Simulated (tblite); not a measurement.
## Run report: C$_{6}$H$_{9}$FO, molecular dynamics

- system: C$_{6}$H$_{9}$FO
- method: GFN2-xTB Langevin dynamics, gas phase (tblite 0.8.0)

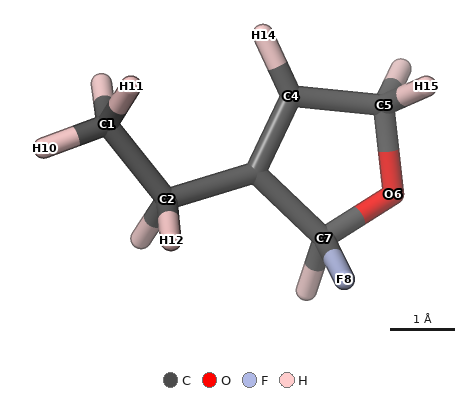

Fig. 1: The input geometry (stick view, seen at a tilt; atoms are numbered from 1 in the order of the input). Bond lengths as drawn: C–C 1.33 to 1.52 Å, C–F 1.40 Å, C–H 1.07 to 1.10 Å and C–O 1.37 to 1.43 Å.

Input:
```
{"job": {"kind": "md", "xc": "GFN2-xTB", "basis": "xTB", "temperature": 600, "steps": 2000, "every": 50}, "charge": 0, "multiplicity": 1}
C     -2.326260     0.358232     0.119611
C     -1.299296    -0.654934    -0.368718
C      0.105169    -0.179615    -0.240354
C      0.619466     0.935926     0.259689
C      2.113168     0.892218     0.173295
O      2.394484    -0.288431    -0.578408
C      1.263855    -1.063496    -0.645535
F      1.350880    -2.125880     0.264694
H     -2.255337     1.280388    -0.452078
H     -3.329780    -0.043271     0.003474
H     -2.166485     0.586962     1.170061
H     -1.393148    -1.585533     0.199420
H     -1.487992    -0.901380    -1.418426
H      0.102057     1.775919     0.680279
H      2.576273     0.832029     1.167191
H      2.541396     1.743278    -0.364928
H      1.184553    -1.550382    -1.626225
```

The first line tells a small driver script what to run in tblite; the rest is the geometry in Å.

Hardware: 1 CPU thread, shared host.

Run as:
```bash
OMP_NUM_THREADS=1 python <driver script> task.json out
```

What the program printed:
```
t/fs     T/K      E/eV
    0.0   518.0   -713.56567
   25.0   364.1   -712.78739
   50.0   413.4   -712.67419
   75.0   472.6   -712.73602
  100.0   389.4   -712.08747
  125.0   676.3   -712.30460
  150.0   727.9   -712.35830
  175.0   549.6   -712.05312
  200.0   572.5   -711.80809
  225.0   742.9   -712.04326
  250.0   752.5   -711.83726
  275.0   769.5   -712.34121
  300.0   741.5   -712.03067
  325.0   547.9   -711.73028
  350.0   669.6   -711.67573
  375.0   785.3   -712.32247
  400.0   623.8   -712.30316
  425.0   461.5   -711.88237
  450.0   680.1   -712.22693
  475.0   586.9   -711.75644
  500.0   545.0   -711.91353
  525.0   733.0   -712.16152
  550.0   667.0   -711.94490
  575.0   733.3   -712.02669
  600.0   516.1   -711.67937
  625.0   736.6   -712.12272
  650.0  1002.3   -712.11432
  675.0   806.0   -711.47294
  700.0   988.2   -712.05736
  725.0   664.9   -711.85276
  750.0   670.8   -711.76285
  775.0   817.6   -712.07538
  800.0   851.4   -711.87197
  825.0   846.9   -711.86389
  850.0   678.7   -711.64372
  875.0   849.0   -712.10537
  900.0   681.4   -711.60335
  925.0   904.9   -712.08904
  950.0   712.7   -712.05122
  975.0   811.2   -711.64068
 1000.0   808.5   -711.69713
```

Trajectory as extended XYZ (Å, eV, eV/Å), 6 of the 41 frames kept, from step=0 to step=40:
```
17
Properties=species:S:1:pos:R:3:forces:R:3 step=0 time_fs=0.0 energy=-713.56567 temperature=518.0
C    -2.3263    0.3582    0.1196    0.0020  -0.0021   0.0004
C    -1.2993   -0.6549   -0.3687   -0.0008  -0.0020  -0.0005
C     0.1052   -0.1796   -0.2404   -0.0018   0.0023   0.0057
C     0.6195    0.9359    0.2597    0.0027   0.0012  -0.0026
C     2.1132    0.8922    0.1733   -0.0015   0.0008   0.0015
O     2.3945   -0.2884   -0.5784   -0.0051   0.0010   0.0054
C     1.2639   -1.0635   -0.6455   -0.0058   0.0063  -0.0020
F     1.3509   -2.1259    0.2647    0.0031   0.0046   0.0001
H    -2.2553    1.2804   -0.4521    0.0048  -0.0025   0.0003
H    -3.3298   -0.0433    0.0035    0.0015   0.0003  -0.0009
H    -2.1665    0.5870    1.1701    0.0003  -0.0022   0.0007
H    -1.3931   -1.5855    0.1994   -0.0027  -0.0044  -0.0034
H    -1.4880   -0.9014   -1.4184   -0.0021   0.0006  -0.0011
H     0.1021    1.7759    0.6803    0.0065  -0.0002  -0.0039
H     2.5763    0.8320    1.1672    0.0005   0.0005  -0.0021
H     2.5414    1.7433   -0.3649    0.0009  -0.0032   0.0011
H     1.1846   -1.5504   -1.6262   -0.0024  -0.0008   0.0014
17
Properties=species:S:1:pos:R:3:forces:R:3 step=8 time_fs=200.0 energy=-711.80809 temperature=572.5
C    -2.5049   -0.0918   -0.4145   -0.4067  -1.4510   1.2660
C    -1.2394   -0.7149    0.1818    1.3728   0.0782  -1.9016
C     0.1779   -0.1041   -0.2815   -4.5858  -3.5823   1.9354
C     0.6523    1.1047   -0.2547   -0.9765  -0.4590   0.0753
C     2.0826    1.0110   -0.2447    1.3376  -0.4518   0.5982
O     2.3104   -0.3531   -0.6626    2.7336   0.4191  -0.3388
C     1.2795   -1.1754   -0.3353   -1.0123   1.4079  -1.4481
F     1.4837   -1.8097    0.8370    0.0090  -0.3149   1.0012
H    -2.3795    0.2844   -1.3734    0.3519   0.7028  -1.6568
H    -3.1487   -1.0049   -0.5007   -0.3246   1.3909   0.2522
H    -2.8845    0.6967    0.2410   -0.2463  -0.3785  -0.2685
H    -1.3826   -0.5510    1.2696    0.7715  -0.9607  -0.6293
H    -1.2474   -1.7987   -0.2593    0.3920   1.6437   1.5968
H     0.2441    2.0484   -0.3033   -1.2758   1.3524   0.2312
H     2.3267    1.1277    0.9101    0.5967   0.2539  -2.1711
H     2.4140    1.7424   -1.0122    1.1026  -0.6211   0.9145
H     1.1298   -2.0115   -1.0935    0.1602   0.9704   0.5435
17
Properties=species:S:1:pos:R:3:forces:R:3 step=16 time_fs=400.0 energy=-712.30316 temperature=623.8
C    -2.1147    0.3027   -1.2275   -1.5849  -1.3795   1.3633
C    -1.2626   -0.6626   -0.3934    0.5342   0.8694   1.5383
C     0.1181   -0.1042   -0.0226   -2.1873  -1.5012  -2.2957
C     0.6053    0.9929    0.4665    2.0230   1.9358  -0.7807
C     2.1277    0.9062    0.2457    1.5564   0.0617   1.7401
O     2.4279   -0.4410   -0.1475   -1.0612   0.8474  -0.4112
C     1.1832   -1.0578   -0.3852    2.1767   0.5452  -0.8193
F     1.1551   -2.0446    0.4940   -0.4987  -2.2948   1.1899
H    -1.5184    0.9137   -1.8018    1.1419   1.2895  -1.3405
H    -2.7304   -0.3512   -1.8613   -0.0998   0.6627   0.1189
H    -2.7604    0.9351   -0.5655    0.4955  -0.5895  -0.7172
H    -1.6635   -0.6070    0.6321   -0.6613  -1.2403  -0.4281
H    -1.1881   -1.6742   -0.8916   -0.0450   1.1555   1.0212
H     0.2074    1.9317    0.8448   -0.1056  -0.6415  -0.1797
H     2.5874    1.0733    1.2953   -0.1444  -0.0553  -1.3747
H     2.7277    1.4986   -0.5233   -1.3867   0.0957   1.0094
H     1.1690   -1.5152   -1.4047   -0.1528   0.2392   0.3661
17
Properties=species:S:1:pos:R:3:forces:R:3 step=24 time_fs=600.0 energy=-711.67937 temperature=516.1
C    -2.0831    0.2970   -0.6899   -1.5396   1.7275   1.3364
C    -1.4405   -0.6310    0.3516    1.7426   5.3919   0.3387
C     0.0415   -0.1720    0.2256    0.3690  -0.8576  -0.4519
C     0.5954    1.0125    0.0759    0.8989   2.4109  -0.5262
C     2.1079    0.9802   -0.3907   -1.4438  -0.8808   1.0540
O     2.4079   -0.3956   -0.1776   -1.5000   0.3379  -1.5547
C     1.1603   -1.0408   -0.3843    0.5726   0.3925   1.3672
F     1.3907   -2.2151    0.1650   -0.5381  -1.9429   0.3889
H    -1.5046    0.4307   -1.5332    1.4270  -0.3912  -1.8680
H    -3.1079    0.3091   -1.0739   -0.1472  -1.3308   0.6286
H    -2.0575    1.3138   -0.2515    0.0765  -0.2720   0.2043
H    -1.7901   -0.3737    1.3548   -0.0442   0.2853   0.0130
H    -1.5340   -1.6085    0.2950   -0.3474  -4.5127  -1.0264
H     0.1134    1.9917    0.1359    0.2933  -0.4140   0.2904
H     2.8015    1.4537    0.2535    0.3759   1.0681   0.9551
H     2.3494    1.3560   -1.3957   -0.6904  -0.4010  -0.1462
H     0.8113   -1.1221   -1.4029    0.4949  -0.6111  -1.0031
17
Properties=species:S:1:pos:R:3:forces:R:3 step=32 time_fs=800.0 energy=-711.87197 temperature=851.4
C    -1.8800    0.4713   -1.1809   -2.5545  -0.1462   1.6645
C    -1.2730   -0.8716   -0.7052   -2.0733   2.8215   1.9531
C    -0.0540   -0.3769   -0.1583    4.1513   0.9757   1.7087
C     0.3665    0.8133    0.2838    0.7733   1.6246   0.7790
C     1.9200    0.8547    0.3969   -0.9170  -0.3014  -0.8858
O     2.2533   -0.2170   -0.5413    0.6620  -0.1323   1.5038
C     1.3279   -1.1397   -0.2743   -2.4719  -2.2236   0.1156
F     1.4612   -1.8185    1.0119    0.4543   0.8254  -0.4214
H    -1.1481    1.1540   -1.5485    0.3707   0.0691  -0.4829
H    -2.6702    0.3101   -1.9590    0.3952   0.3399   1.0171
H    -2.2632    0.9531   -0.1721    0.1031  -0.6550  -2.2927
H    -1.9244   -1.4163   -0.0029    0.1893   0.2642  -0.2872
H    -1.0067   -1.4221   -1.4876    0.6377  -2.7188  -3.2988
H    -0.0412    1.8314    0.5611   -0.1821  -1.7497  -0.4213
H     2.2145    0.5966    1.4569    0.0806   0.3660  -1.1387
H     2.3569    1.8014   -0.0202   -0.2884  -0.8867   0.6847
H     1.2271   -2.1008   -0.8823    0.6697   1.5272  -0.1976
17
Properties=species:S:1:pos:R:3:forces:R:3 step=40 time_fs=1000.0 energy=-711.69713 temperature=808.5
C    -1.9767    0.7205   -1.1659    0.8353   0.0829   2.0234
C    -1.2562   -0.6201   -0.9247    2.0992  -1.0659  -1.1996
C     0.2084   -0.4434   -0.3788   -0.0760   3.6175  -1.7973
C     0.7910    0.7697   -0.7194   -0.5437  -3.8986   2.0574
C     2.1360    0.9525   -0.1297   -0.6465  -2.2283  -0.5952
O     2.4134   -0.3773    0.4311   -0.7487  -0.2953   0.2963
C     1.2967   -1.2682    0.2680   -0.1619   0.6906  -2.1612
F     0.7870   -1.9635    1.3058    0.7166   0.1532   0.7921
H    -1.3781    1.3580   -1.8426   -0.1410   0.0902   1.0769
H    -2.7458    0.5149   -1.8168   -2.4451  -0.6289  -0.8333
H    -2.3680    1.1881   -0.1696    0.9683  -0.5389  -2.0102
H    -1.7778   -1.4529   -0.4535   -0.2707   0.6936   0.7408
H    -1.1423   -1.0741   -1.9700    0.2460   0.5417   0.8553
H     0.1610    1.4576   -1.1109   -0.5453   2.1980  -1.0315
H     2.0500    1.6036    0.6934    0.4559   1.2550   0.8105
H     2.8667    1.2035   -0.9093    0.1773  -0.0503   0.5482
H     1.6181   -1.9851   -0.5129    0.0800  -0.6164   0.4273
```

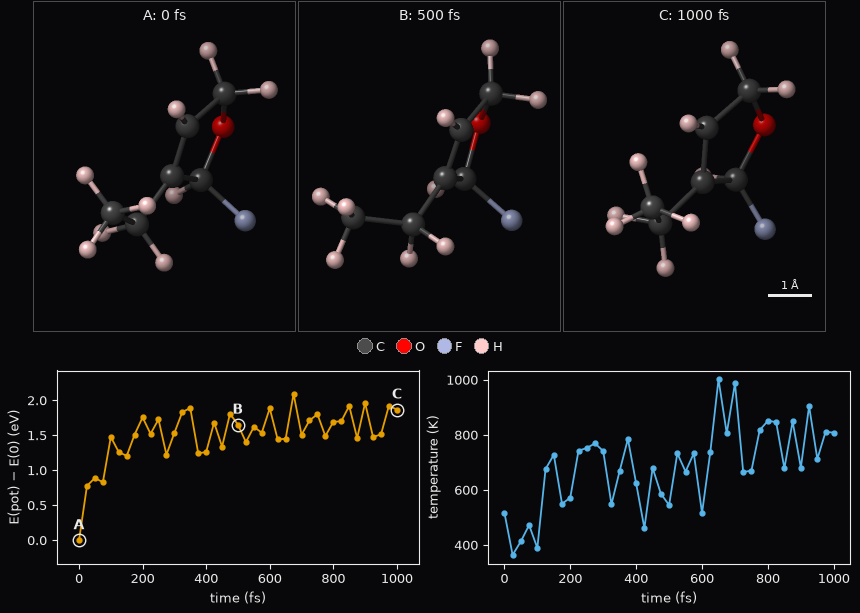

Fig. 2: Frames of the molecular dynamics (ball-and-stick, seen at a tilt) above the curves, on which the letters mark them. The trajectory kept here has 41 frames over 1000 fs. The temperature starts at 518 K, ranges from 364 to 1002 K and averages 763 K over the second half. The potential energy ends 1.869 eV above its first value. After an unweighted best fit of the last frame on the first, the root-mean-square displacement is 0.41 Å, and H14 has moved furthest (0.67 Å).

Summary:

- outcome: finished
- mean temperature over the second half: 763 K
- trajectory: 41 frames kept, 1000 fs
- wall time: 36 s
- peak memory: 0.19 GiB
